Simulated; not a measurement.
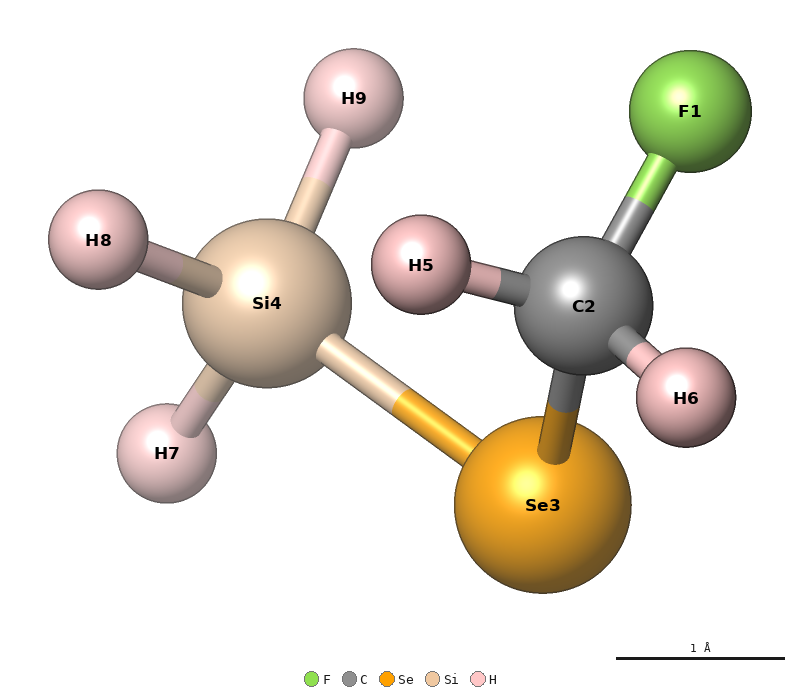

Orthographic view. Distant atoms are faded towards the background colour. The computed structure is the end point of a PBE0-D4/def2-TZVP optimisation. No frequency run is at hand to confirm it as a minimum.

Write a MOL file (V2000) with the atoms in numerical order, bonds sorted by atom number with the orders drawn, and coordinates in the frame of the picture: x right, y up, z towards the viewer, origin at the mean position.

```
CH5FSeSi
                    3D

  9  8  0  0  0  0  0  0  0  0999 V2000
    1.6000    1.1100    0.9400 F   0  0  0  0  0  0  0  0  0  0  0  0
    0.9600   -0.0500    1.2800 C   0  0  0  0  0  0  0  0  0  0  0  0
    0.7100   -1.2400   -0.2500 Se  0  0  0  0  0  2  0  0  0  0  0  0
   -0.9300   -0.0300   -1.2600 Si  0  0  0  0  0  4  0  0  0  0  0  0
   -0.0100    0.2000    1.7100 H   0  0  0  0  0  0  0  0  0  0  0  0
    1.5700   -0.6000    1.9900 H   0  0  0  0  0  0  0  0  0  0  0  0
   -1.5300   -0.9300   -2.2700 H   0  0  0  0  0  0  0  0  0  0  0  0
   -1.9400    0.3500   -0.2300 H   0  0  0  0  0  0  0  0  0  0  0  0
   -0.4200    1.1900   -1.9100 H   0  0  0  0  0  0  0  0  0  0  0  0
  1  2  1  0
  2  3  1  0
  2  5  1  0
  2  6  1  0
  3  4  1  0
  4  7  1  0
  4  8  1  0
  4  9  1  0
M  END
```

Timing: the PBE0-D4/def2-TZVP relaxation behind this (9 atoms in its input) took 32 s (wall time) on 4 threads of AMD EPYC 7B13. The command was `dft run in.yaml --threads 4 --pin off --events-out ev --progress --plain --max-ram 10444MiB`. The host was shared, and the program was a development build.
